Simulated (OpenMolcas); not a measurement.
# Single-point calculation, with input and output: B2H4F2

The run: single-point calculation of B2H4F2 (diborane 1,2-di F). Method and program: HF/STO-3G, RHF (OpenMolcas 26.06).

A bond length was changed on purpose from its optimised value.

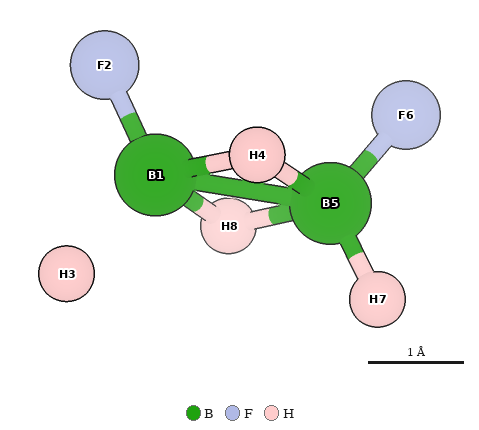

The input geometry (ball-and-stick view, seen at a tilt; atoms are numbered from 1 in the order of the input). Bond lengths as drawn: B–B 1.87 Å, B–F 1.33 Å and B–H 1.17 to 1.36 Å.

### Summary

- outcome: converged
- total energy: −247.113753 hartree
- basis functions: 24
- HOMO: −10.19 eV
- LUMO: 7.24 eV
- dipole moment: 0.69 debye
- hardware: 1 thread of Arm Neoverse V2, 24 GiB of memory available, shared host
- wall time: 1.4 s
- peak memory: 0.37 GiB

### The input
```
&GATEWAY
BasLib = $CurrDir
Coord
8
angstrom
B        0.729814      -0.168518       0.267306
F        1.406884      -1.174608       0.821626
H        1.468510       1.149340       0.064650
H       -0.449876       0.040752       0.918786
B       -1.072126      -0.373958      -0.196564
F       -1.694076      -1.537208      -0.001844
H       -1.688606       0.493062      -0.689674
H        0.106214      -0.557678      -0.856924
Basis = STO-3G
Group = NoSym
&SEWARD
&SCF
Thresholds = 1e-10 1e-07 1e-07 1e-05
PrOrbitals = 0
```

Command:
```bash
export MOLCAS_MEM=1860
pymolcas mol.inp > mol.log
```

### What the program printed
```
--- Start Module: gateway ---

                                              &GATEWAY

                       available to each process: 1.9 GB of memory, 1 thread

 Basis Set     1 Label: B.STO-3G
 Basis set is read from library:.
 basistype.tbl is not found

 Basis Set     2 Label: F.STO-3G
 Basis set is read from library:.
 basistype.tbl is not found

 Basis Set     3 Label: H.STO-3G
 Basis set is read from library:.
 basistype.tbl is not found

 Basis Set     4 Label: B.STO-3G
 Basis set is read from library:.
 basistype.tbl is not found

 Basis Set     5 Label: F.STO-3G
 Basis set is read from library:.
 basistype.tbl is not found

 Basis Set     6 Label: H.STO-3G
 Basis set is read from library:.
 basistype.tbl is not found

++    Symmetry information:
      ---------------------

                    Character Table for C1

                             E
                    a        1  x, y, xy, Rz, z, xz, Ry, yz, Rx, I
--

++    Basis set information:
      ----------------------

      Basis set label: B.STO-3G.........

      Electronic valence basis set:
      ------------------
      Associated Effective Charge   5.000000 au
      Associated Actual Charge      5.000000 au
      Nuclear Model: Point charge

      Shell  nPrim  nBasis  Cartesian Spherical Contaminant
         s       6       2        X
         p       3       1        X

      Basis set label: F.STO-3G.........

      Electronic valence basis set:
      ------------------
      Associated Effective Charge   9.000000 au
      Associated Actual Charge      9.000000 au
      Nuclear Model: Point charge

      Shell  nPrim  nBasis  Cartesian Spherical Contaminant
         s       6       2        X
         p       3       1        X

      Basis set label: H.STO-3G.........

      Electronic valence basis set:
      ------------------
      Associated Effective Charge   1.000000 au
      Associated Actual Charge      1.000000 au
      Nuclear Model: Point charge

      Shell  nPrim  nBasis  Cartesian Spherical Contaminant
         s       3       1        X

      Basis set label: B.STO-3G.........

      Electronic valence basis set:
      ------------------
      Associated Effective Charge   5.000000 au
      Associated Actual Charge      5.000000 au
      Nuclear Model: Point charge

      Shell  nPrim  nBasis  Cartesian Spherical Contaminant
         s       6       2        X
         p       3       1        X

      Basis set label: F.STO-3G.........

      Electronic valence basis set:
      ------------------
      Associated Effective Charge   9.000000 au
      Associated Actual Charge      9.000000 au
      Nuclear Model: Point charge

      Shell  nPrim  nBasis  Cartesian Spherical Contaminant
         s       6       2        X
         p       3       1        X

      Basis set label: H.STO-3G.........

      Electronic valence basis set:
      ------------------
      Associated Effective Charge   1.000000 au
      Associated Actual Charge      1.000000 au
      Nuclear Model: Point charge

      Shell  nPrim  nBasis  Cartesian Spherical Contaminant
         s       3       1        X
--

++    Molecular structure info:
      -------------------------

                    ************************************************
                    **** Cartesian Coordinates / bohr, angstrom ****
                    ************************************************

     Center  Label                x              y              z                     x              y              z
        1      B1               1.379149      -0.318453       0.505135              0.729814      -0.168518       0.267306
        2      F2               2.658625      -2.219687       1.552648              1.406884      -1.174608       0.821626
        3      H3               2.775082       2.171938       0.122171              1.468510       1.149340       0.064650
        4      H4              -0.850142       0.077010       1.736254             -0.449876       0.040752       0.918786
        5      B5              -2.026025      -0.706678      -0.371452             -1.072126      -0.373958      -0.196564
        6      F6              -3.201340      -2.904902      -0.003485             -1.694076      -1.537208      -0.001844
        7      H7              -3.191003       0.931752      -1.303295             -1.688606       0.493062      -0.689674
        8      H8               0.200715      -1.053859      -1.619352              0.106214      -0.557678      -0.856924

                    ***************************************
                    *    InterNuclear Distances / bohr    *
                    ***************************************

               1 B1            2 F2            3 H3            4 H4            5 B5            6 F6
    1 B1       0.000000
    2 F2       2.519730        0.000000
    3 H3       2.880510        4.620195        0.000000
    4 H4       2.577166        4.197616        4.487342        0.000000
    5 B5       3.537560        5.285575        5.619672        2.537576        0.000000
    6 F6       5.284817        6.101660        7.842685        4.176915        2.519713        0.000000
    7 H7       5.071461        7.232298        6.258129        3.930530        2.215843        4.050868
    8 H8       2.538301        4.178763        4.479512        3.693678        2.576074        4.196590

               7 H7            8 H8
    7 H7       0.000000
    8 H8       3.942879        0.000000

                    *******************************************
                    *    InterNuclear Distances / angstrom    *
                    *******************************************

               1 B1            2 F2            3 H3            4 H4            5 B5            6 F6
    1 B1       0.000000
    2 F2       1.333383        0.000000
    3 H3       1.524300        2.444902        0.000000
    4 H4       1.363777        2.221283        2.374599        0.000000
    5 B5       1.871996        2.797006        2.973802        1.342827        0.000000
    6 F6       2.796605        3.228860        4.150170        2.210328        1.333375        0.000000
    7 H7       2.683702        3.827167        3.311659        2.079947        1.172574        2.143627
    8 H8       1.343211        2.211306        2.370456        1.954610        1.363200        2.220740

               7 H7            8 H8
    7 H7       0.000000
    8 H8       2.086482        0.000000

                    **************************************
                    *    Valence Bond Angles / degree    *
                    **************************************
                          Atom centers                 Phi
                      2 F2       1 B1       3 H3       117.49
                      2 F2       1 B1       4 H4       110.88
                      2 F2       1 B1       8 H8       111.41
                      3 H3       1 B1       4 H4       110.49
                      3 H3       1 B1       8 H8       111.36
                      4 H4       1 B1       8 H8        92.45
                      1 B1       4 H4       5 B5        87.52
                      4 H4       5 B5       6 F6       111.36
                      4 H4       5 B5       7 H7       111.38
                      4 H4       5 B5       8 H8        92.49
                      6 F6       5 B5       7 H7       117.47
                      6 F6       5 B5       8 H8       110.88
                      7 H7       5 B5       8 H8       110.51
                      1 B1       8 H8       5 B5        87.52

           ***************************************************************
           *              Valence Dihedral Angles / degree               *
           ***************************************************************
                    Atom centers                       Phi1     Phi2     Theta
           2 F2       1 B1       4 H4       5 B5        110.88    87.52  -112.89
           3 H3       1 B1       4 H4       5 B5        110.49    87.52   115.05
           2 F2       1 B1       8 H8       5 B5        111.41    87.52   112.44
           3 H3       1 B1       8 H8       5 B5        111.36    87.52  -114.27
           4 H4       1 B1       8 H8       5 B5         92.45    87.52    -1.14
           5 B5       4 H4       1 B1       8 H8         87.52    92.45     1.16
           1 B1       4 H4       5 B5       6 F6         87.52   111.36   112.44
           1 B1       4 H4       5 B5       7 H7         87.52   111.38  -114.32
           1 B1       4 H4       5 B5       8 H8         87.52    92.49    -1.14
           1 B1       8 H8       5 B5       4 H4         87.52    92.49     1.16
           1 B1       8 H8       5 B5       6 F6         87.52   110.88  -112.85
           1 B1       8 H8       5 B5       7 H7         87.52   110.51   115.10
--

            Nuclear Potential Energy            103.32168169 au

--- Stop Module: gateway /rc=_RC_ALL_IS_WELL_ ---

--- Start Module: seward ---

                                              &SEWARD

                       available to each process: 1.9 GB of memory, 1 thread

               SEWARD will generate:
                  Multipole Moment integrals up to order  2
                  Kinetic Energy integrals
                  Nuclear Attraction integrals (point charge)
                  One-Electron Hamiltonian integrals
                  Velocity integrals
                  Orbital angular momentum around ( -0.2889  -1.6629   0.4658 )
                  Velocity quadrupole around ( -0.2889  -1.6629   0.4658 )
                  Two-Electron Repulsion integrals

                   Integrals are discarded if absolute value <: 1.00E-14
                   Integral cutoff threshold is set to       <: 1.00E-16

            Nuclear Potential Energy            103.32168169 au

      Basis set specifications :
      Symmetry species         a
      Basis functions           24

--- Stop Module: seward /rc=_RC_ALL_IS_WELL_ ---

--- Start Module: scf ---

                                                &SCF

                       available to each process: 1.9 GB of memory, 1 thread

++    Input section:
      --------------

      Header of the integral files:

      Cartesian coordinates in angstrom:
      -----------------------------------------------------
      No.  Label        X            Y            Z
      -----------------------------------------------------
       1   B1         0.72981400  -0.16851800   0.26730600
       2   F2         1.40688400  -1.17460800   0.82162600
       3   H3         1.46851000   1.14934000   0.06465000
       4   H4        -0.44987600   0.04075200   0.91878600
       5   B5        -1.07212600  -0.37395800  -0.19656400
       6   F6        -1.69407600  -1.53720800  -0.00184400
       7   H7        -1.68860600   0.49306200  -0.68967400
       8   H8         0.10621400  -0.55767800  -0.85692400
      -----------------------------------------------------
      Nuclear repulsion energy =  103.32168169
--

++    Orbital specifications:
      -----------------------

      Symmetry species               1
                                     a
      Frozen orbitals                0
      Occupied orbitals             16
      Secondary orbitals             8
      Deleted orbitals               0
      Total number of orbitals      24
      Number of basis functions     24
--

      Molecular charge                           0.000

++    Optimization specifications:
      ----------------------------

      SCF Algorithm: Conventional
      Minimized density differences are used
      Number of density matrices in core                 5
      Maximum number of NDDO SCF iterations            400
      Maximum number of HF SCF iterations              400
      Threshold for SCF energy change             1.00E-10
      Threshold for density matrix                1.00E-07
      Threshold for Fock matrix                   1.00E-07
      Threshold for linear dependence             1.00E-09
      Threshold at which DIIS is turned on        1.50E-01
      Maximum depth in the DIIS procedure                5
      Maximum depth in the BFGS Hessian update          30
      Threshold at which QNR/C2DIIS is turned on  7.50E-02
      Threshold for Norm(delta) (QNR/C2DIIS)      1.00E-05
      All orbitals punched on: SCFORB
--

      Input vectors read from INPORB
      Orbital file label: *Guess orbitals

++ Convergence information
                                   SCF        iterations: Energy and convergence statistics

Iter     Tot. SCF        One-elec.       Two-elec.     Energy      Max Dij or  Max Fij      DNorm      TNorm      AccCon     Time
         Energy          Energy          Energy        Change      Delta Norm                                                in Sec.
   1  -246.695686302  -551.082668237   201.065300245   0.00E+00    5.03E-01*   1.61E-01*    7.81E+00   6.24E+01   None         0.
   2  -247.080762035  -549.269676934   198.867233209  -3.85E-01*   1.82E-01*   7.70E-02*    2.56E+00   6.23E+01   EDIIS        0.
   3  -247.110179083  -550.116361258   199.684500485  -2.94E-02*   2.88E-02*   1.64E-02*    3.33E-01   6.24E+01   EDIIS        0.
   4  -247.113349559  -549.881723286   199.446692037  -3.17E-03*   1.33E-02*   7.03E-03*    7.40E-02   6.23E+01   c2DIIS       0.
   5  -247.113700575  -549.934973958   199.499591694  -3.51E-04*   3.65E-03*   1.48E-03*    9.35E-03   6.23E+01   QNRc2DIIS    0.
   6  -247.113742016  -549.927849991   199.492426285  -4.14E-05*   3.22E-03*   9.75E-04*    1.98E-03   6.23E+01   QNRc2DIIS    0.
   7  -247.113752428  -549.928328268   199.492894150  -1.04E-05*   1.98E-04*   9.62E-05*    5.62E-04   6.23E+01   QNRc2DIIS    0.
   8  -247.113752517  -549.927610799   199.492176593  -8.87E-08*   5.01E-05*   1.26E-05*    9.93E-05   6.23E+01   QNRc2DIIS    0.
   9  -247.113752520  -549.927632285   199.492198075  -3.33E-09*   3.88E-06    1.16E-06*    1.98E-05   6.23E+01   QNRc2DIIS    0.
  10  -247.113752520  -549.927638514   199.492204304  -2.22E-11    5.18E-07    2.07E-07*    1.75E-04   6.23E+01   QNRc2DIIS    0.
  11  -247.113752520  -549.927637571   199.492203361  -6.82E-13    1.54E-07    5.40E-08     5.20E-03   6.23E+01   QNRc2DIIS    0.

       Convergence after  11 Iterations
--

 *****************************************************************************************************************************
 *                                             SCF/KS-DFT Program, Final results                                             *
 *                                                       Final Results                                                       *
 *****************************************************************************************************************************

::    Total SCF energy                               -247.1137525203
      One-electron energy                            -549.9276375708
      Two-electron energy                             199.4922033608
      Nuclear repulsion energy                        103.3216816897
      Kinetic energy (interpolated)                   244.8801465548
      Virial theorem                                    1.0091212211
      Total spin, S(S+1)                                0.0000000000
      Total spin, S                                     0.0000000000
      Max non-diagonal density matrix element           0.0000001360
      Max non-diagonal Fock matrix element              0.0000000090

      No orbitals printed

++    Molecular charges:
      ------------------

      Mulliken charges per centre
      ---------------------------

                B1      F2      H3      H4      B5      F6      H7      H8
      Total    4.6833  9.1949  1.0661  1.0575  4.7019  9.1967  1.0421  1.0575

      N-E      0.3167 -0.1949 -0.0661 -0.0575  0.2981 -0.1967 -0.0421 -0.0575

      Total electronic charge=   32.000000

      Total            charge=   -0.000000
--

++    Molecular properties:
      ---------------------

      Charge (e):
                      =   -0.0000
      Dipole Moment (debye):
      Origin of the operator (angstrom)=   -0.1529   -0.8800    0.2465
                   X= -1.1948E-01               Y=  6.3396E-01               Z= -2.5212E-01           Total=  6.9264E-01
      Quadrupole Moment (debye*angstrom):
      Origin of the operator (angstrom)=   -0.1529   -0.8800    0.2465
                  XX= -2.5084E+01              XY= -6.8250E-01              XZ= -1.1386E+00              YY= -2.3370E+01
                  YZ=  6.9649E-01              ZZ= -2.1271E+01
      In traceless form (debye*angstrom)
                  XX= -2.7630E+00              XY= -1.0237E+00              XZ= -1.7079E+00              YY= -1.9302E-01
                  YZ=  1.0447E+00              ZZ=  2.9560E+00
--

--- Stop Module: scf /rc=_RC_ALL_IS_WELL_ ---

.##################.
.# Happy landing! #.
.##################.

    Timing: Wall=1.21 User=0.92 System=0.28
```

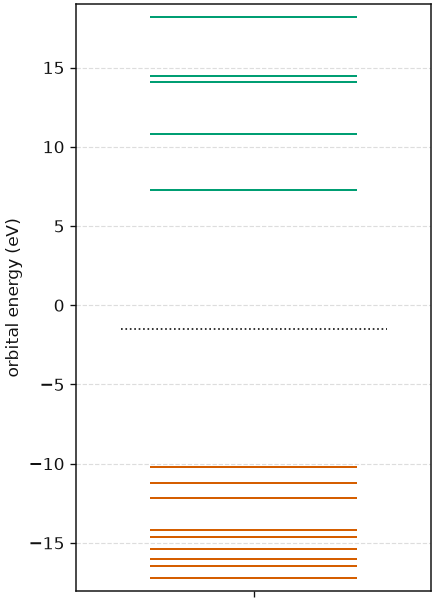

Orbital energies near the frontier; the dotted line parts filled from empty levels, and levels within 0.02 eV of each other stand side by side. Highest filled −10.19 eV, lowest empty 7.24 eV, 17.43 eV apart.
